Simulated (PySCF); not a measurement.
C4H12PSi (charge +1): NMR shielding calculation

C4H12PSi, charge +1, SMILES [PH3+][SiH2]C1CCC1, computed with GIAO HCTH407/cc-pVDZ NMR shielding, non-relativistic, gas phase (PySCF 2.14.0).

The geometry comes from this level: GFN2-xTB. It belongs to a series of runs on one base structure; here: HCTH407/cc-pVDZ; conv 1e-07; guess vsap. Figures and captions count atoms from 1; the log counts them from 0 in places.

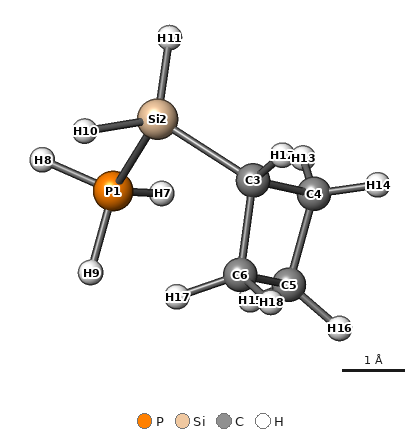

The structure as given in the input (ball-and-stick view, seen at a tilt; atoms are numbered from 1 in the order of the input). Bond lengths as drawn: C–C 1.53 to 1.55 Å, C–H 1.09 Å, C–Si 1.89 Å, H–P 1.38 Å, H–Si 1.46 Å and P–Si 2.37 Å.

Input file
```
{"job": {"kind": "nmr", "xc": "HCTH407", "basis": "cc-pVDZ", "pop": true, "scf": {"conv": 1e-07, "guess": "vsap"}}, "charge": 1, "multiplicity": 1}
P      2.007112     0.055806    -0.890532
Si     1.204397     0.206702     1.334199
C     -0.660391     0.057979     1.035510
C     -1.085134    -1.142682     0.152881
C     -1.413481    -0.176448    -0.992177
C     -1.225777     1.014706    -0.044357
H      1.806015    -1.087213    -1.629363
H      3.379302     0.139924    -0.998291
H      1.661647     1.004339    -1.825363
H      1.727774     1.529614     1.674202
H      1.892257    -0.951683     1.904348
H     -1.203531     0.108839     1.980424
H     -0.318818    -1.889340    -0.058926
H     -1.960319    -1.655297     0.543353
H     -0.687334    -0.203761    -1.807585
H     -2.408044    -0.280859    -1.416912
H     -0.560083     1.803513    -0.396667
H     -2.164352     1.472178     0.256978
```

The first line tells a small driver script what to run in PySCF; the rest is the geometry in Å.

Hardware: 1 CPU thread, shared host.

Launch command:
```bash
OMP_NUM_THREADS=1 python <driver script> task.json out
```

The program's output
```
final grid: 133152 points
cycle   1  E = -768.6168300811  dE =  1.990e+01  |g| = 5.970e+00  |ddm| = 2.612e+01
cycle   2  E = -720.9694042844  dE =  4.765e+01  |g| = 1.091e+01  |ddm| = 4.255e+01
cycle   3  E = -779.3828100787  dE = -5.841e+01  |g| = 5.023e+00  |ddm| = 3.222e+01
cycle   4  E = -789.7103651501  dE = -1.033e+01  |g| = 1.448e+00  |ddm| = 1.014e+01
cycle   5  E = -789.6232082905  dE =  8.716e-02  |g| = 1.509e+00  |ddm| = 4.034e+00
cycle   6  E = -790.1806358789  dE = -5.574e-01  |g| = 5.261e-01  |ddm| = 2.280e+00
cycle   7  E = -790.2579899181  dE = -7.735e-02  |g| = 3.004e-01  |ddm| = 1.183e+00
cycle   8  E = -790.2834653870  dE = -2.548e-02  |g| = 9.200e-02  |ddm| = 7.214e-01
cycle   9  E = -790.2854783966  dE = -2.013e-03  |g| = 3.515e-02  |ddm| = 1.996e-01
cycle  10  E = -790.2857873550  dE = -3.090e-04  |g| = 9.522e-03  |ddm| = 7.236e-02
cycle  11  E = -790.2858177331  dE = -3.038e-05  |g| = 9.859e-04  |ddm| = 2.112e-02
cycle  12  E = -790.2858180613  dE = -3.282e-07  |g| = 2.564e-04  |ddm| = 2.968e-03
cycle  13  E = -790.2858180834  dE = -2.213e-08  |g| = 8.082e-05  |ddm| = 8.513e-04
converged SCF energy = -790.2858180834

GIAO shielding tensors (ppm)
atom      isotropic    diamagn.    paramagn.     s11        s22        s33       span
  0 P      553.006     969.866    -416.860    545.380    549.791    563.848     18.468
  1 Si     418.502     882.629    -464.127    353.872    419.564    482.070    128.198
  2 C      171.356     246.131     -74.775    156.581    171.064    186.423     29.842
  3 C      168.073     249.411     -81.338    150.767    163.133    190.318     39.551
  4 C      172.020     249.553     -77.532    158.515    169.610    187.936     29.421
  5 C      168.076     249.414     -81.338    150.721    163.147    190.362     39.641
  6 H       27.268      30.034      -2.766     22.586     24.606     34.612     12.026
  7 H       27.414      27.030       0.384     22.858     23.481     35.905     13.047
  8 H       27.264      30.030      -2.767     22.573     24.619     34.599     12.026
  9 H       26.333      28.956      -2.623     22.470     24.238     32.292      9.822
 10 H       26.327      28.954      -2.627     22.462     24.230     32.289      9.827
 11 H       28.430      29.468      -1.038     24.509     26.916     33.865      9.356
 12 H       29.689      33.447      -3.757     26.130     28.657     34.280      8.150
 13 H       28.399      29.175      -0.777     25.285     25.941     33.970      8.685
 14 H       29.985      34.236      -4.251     26.325     30.479     33.152      6.827
 15 H       29.018      29.002       0.016     25.340     26.188     35.525     10.186
 16 H       29.691      33.419      -3.728     26.136     28.652     34.284      8.147
 17 H       28.398      29.154      -0.757     25.283     25.939     33.971      8.687
```

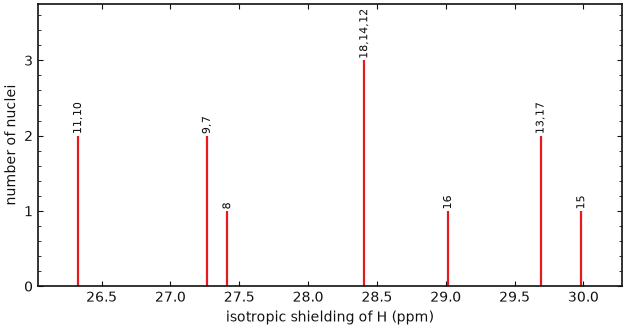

Isotropic shieldings of the hydrogen nuclei in this fixed geometry, labelled by atom number; shielding grows to the right, so chemical shift grows to the left. The least shielded is H11 (26.3 ppm), the most shielded H15 (30.0 ppm).

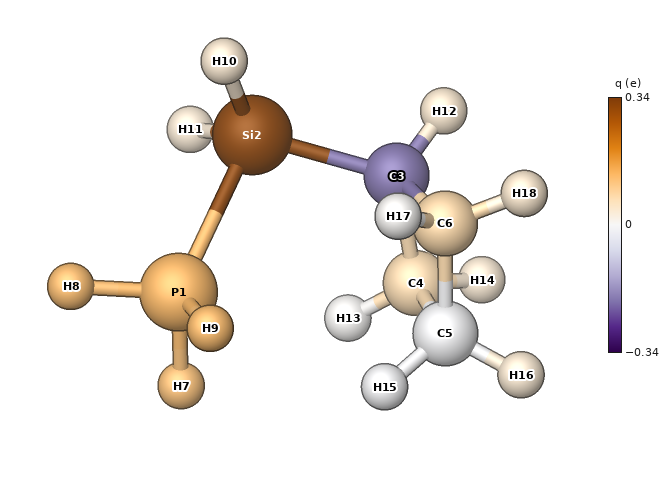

Mulliken charges, as the colour of each atom (ball-and-stick view, seen at a tilt; atoms are numbered from 1 in the order of the input). By element: P +0.13, Si +0.33, C −0.21 to +0.08 and H −0.01 to +0.12 e.

Key numbers

| quantity | value |
| --- | --- |
| outcome | converged |
| total energy | −790.285818 hartree |
| HOMO | −11.34 eV |
| LUMO | −6.26 eV |
| isotropic shielding, P | 553.0 ppm |
| isotropic shielding, Si | 418.5 ppm |
| isotropic shielding, C | 168.1 to 172.0 ppm |
| isotropic shielding, H | 26.3 to 30.0 ppm |
| wall time | 95 s |
| peak memory | 0.73 GiB |

Remarks

Settings chosen away from the usual ones: HCTH407/cc-pVDZ; conv 1e-07; guess vsap.

Hardware: one thread of Intel Xeon at 2.5 GHz. The machine was shared with other jobs.
